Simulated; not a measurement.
# Single-point calculation of CH$_{6}$AlCl$_{2}$P

- system: CH$_{6}$AlCl$_{2}$P, multiplicity 4, SMILES [CH3][Al-]([PH3+])([Cl])[Cl]
- method: UKS B3LYP/def2-TZVP

The geometry comes from this level: PBE0-D4/def2-TZVP.

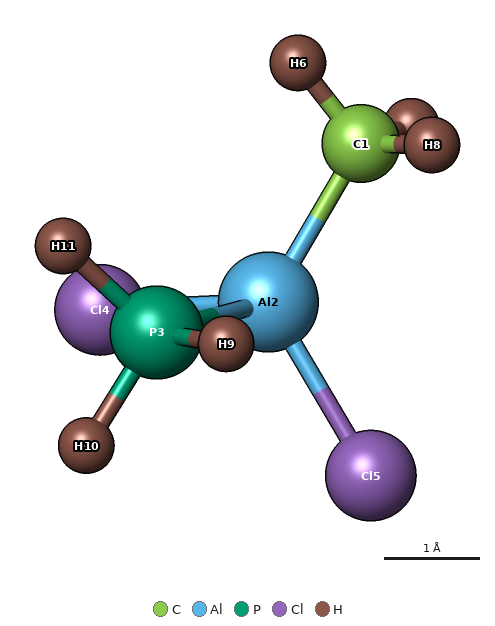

**Figure 1.** The input geometry (ball-and-stick view, seen at a tilt; atoms are numbered from 1 in the order of the input). Sticks mark near contacts.

Input file:
```yaml
crystal:
  periodic: [false, false, false]
  atoms:
    - {symbol: C, position_ang: [-1.695141, 0.437310, 0.739546]}
    - {symbol: Al, position_ang: [-0.366463, 0.618859, -0.663003]}
    - {symbol: P, position_ang: [1.593102, -0.832088, -0.036262]}
    - {symbol: Cl, position_ang: [-0.709714, -0.335965, -2.536194]}
    - {symbol: Cl, position_ang: [0.765145, 2.419709, -0.781949]}
    - {symbol: H, position_ang: [-2.043413, -0.594373, 0.839359]}
    - {symbol: H, position_ang: [-2.569566, 1.053809, 0.508746]}
    - {symbol: H, position_ang: [-1.311947, 0.768557, 1.708598]}
    - {symbol: H, position_ang: [2.321522, -0.584174, 1.144184]}
    - {symbol: H, position_ang: [2.639684, -0.779816, -0.974725]}
    - {symbol: H, position_ang: [1.442291, -2.228829, 0.072298]}
basis:
  gaussian: {orbitals: def2-TZVP, final_grid: {core_spheres: 8, valence_spheres: 7, degree: 23}}
magnetization: {spin_polarized: true, initial_magnetization: 3}
hamiltonian: {xc: {name: B3LYP}}
output: {forces: true}
```

Machine: 4 threads of Arm Neoverse V2, 23 GiB of memory available, shared host.

Run as:
```bash
dft run in.yaml --threads 4 --pin off --events-out ev --progress --plain --max-ram 10444MiB
```

Log:
```
Error: a molecule whose nuclei and cores have a total charge of 74 cannot have a net charge of 0 together with 3 unpaired electrons
```

What the run reported:

- outcome: refused by the program

Diagnosis:

This input holds a deliberate fault: the charge and multiplicity don't fit the number of electrons. The program refused the input: “a molecule whose nuclei and cores have a total charge of 74 cannot have a net charge of 0 together with 3 unpaired electrons”

The run behind this (11 atoms in its input) lasted 0.05 s of wall time on 4 threads of Arm Neoverse V2. The machine was shared with other jobs. The program was a development build.
